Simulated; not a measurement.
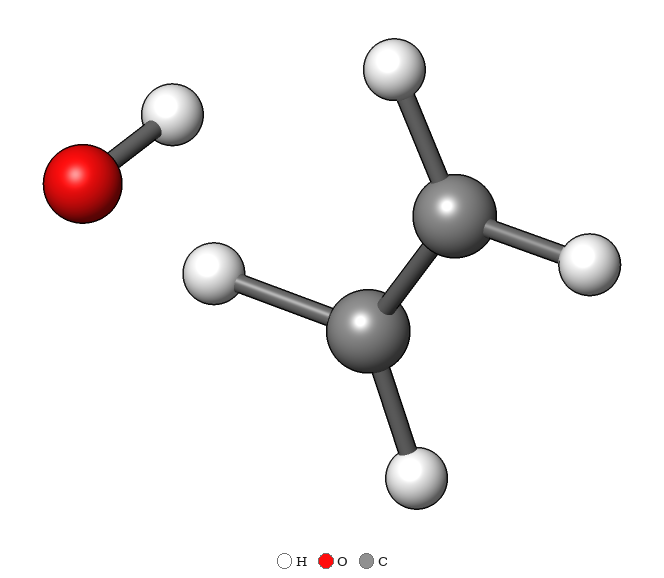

The species is neutral and a spin doublet. Sticks follow a distance rule. Harmonic vibrations computed with UKS PBE0-D4/def2-TZVP at a stationary point of the same level.

> How many imaginary frequencies does it have?

A first-order saddle point: one imaginary frequency, 989i cm⁻¹.

> How many vibrational modes are there, and where do they lie?

18 modes: 989i, 136, 158, 301, 640, 800, 887, 922, 972, 1131, 1253, 1294, 1407, 1688, 3130, 3201, 3222, 3797 cm⁻¹.

The PBE0-D4/def2-TZVP vibrational analysis behind this (8 atoms in its input) took 44 s on 2 threads (processor not recorded). The program was a development build.
